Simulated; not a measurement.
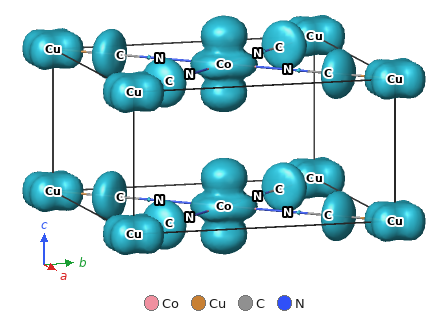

Figure 1: CoCuC₄N₄. Isosurface of the spin density at −0.03 e/Å³ (cyan), seen slightly off an axis. Sticks mark near contacts.

Space group P4/mmm; a structure generated by program, which may or may not match a known phase; spin-polarised.

Level of theory: DFT PBE, scalar-relativistic, plane waves, PAW.

```
Co Cu C N
1.0
     6.96112    0.00000    0.00000
     0.00000    6.96112    0.00000
     0.00000    0.00000    3.66703
Co Cu C N
1 1 4 4
Direct
  0.50000 0.50000 0.00000
  0.00000 0.00000 0.00000
  0.19468 0.80532 0.00000
  0.80532 0.19468 0.00000
  0.19468 0.19468 0.00000
  0.80532 0.80532 0.00000
  0.31303 0.68697 0.00000
  0.68697 0.31303 0.00000
  0.31303 0.31303 0.00000
  0.68697 0.68697 0.00000
```

Describe the spin distribution.

Answer. The largest spin moments sit on Co: −0.5 μB in one cell of 10 atoms, with smaller moments on other sites: Cu (up to −0.24 μB): parallel main moments (a ferromagnetic arrangement) in this solution. The cell of the calculation (10 atoms) carries 1.1 μB of net spin moment.

The PBE cell relaxation behind this (10 atoms in its input) needed 28 min on one thread of Intel Xeon Platinum 8175M (Skylake/Cascade Lake), with a peak memory of 0.98 GiB. The command was `dft run input.yaml --threads 1 --pin off --max-ram 2560MiB --backend cpu --events-out ev --progress --plain --runs-dir out`. The host was shared, and the program was a development build.
